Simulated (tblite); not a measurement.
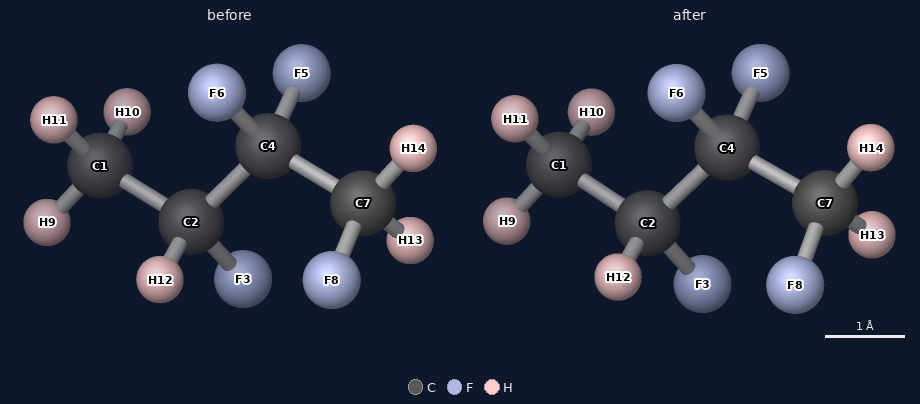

The structure of C4H6F4 before (left) and after (right) a relaxation, at one scale.

A ball-and-stick model, seen at a tilt.

These are results of GFN2-xTB geometry optimisation, gas phase (tblite), not measurements. 

### What changed between the two?

After 51 geometry steps the energy has fallen by 0.062 eV. The largest move after the best rigid fit is that of F8, 0.11 Å. Largest moves by element: F 0.11 Å, H 0.10 Å, C 0.05 Å. Near-neighbour distances that change, for instance: C4–F5 1.344 → 1.360 Å, C1–C2 1.503 → 1.518 Å, C1–H11 1.100 → 1.086 Å, C4–C7 1.519 → 1.532 Å. Among the angles between lasting bonds that change: C1–C2–H12 108.8° → 112.1°, H13–C7–H14 108.5° → 111.3°, C4–C2–H12 110.4° → 107.9°. The run took 0.4 s on 1 thread of Arm Neoverse N1 (shared host).
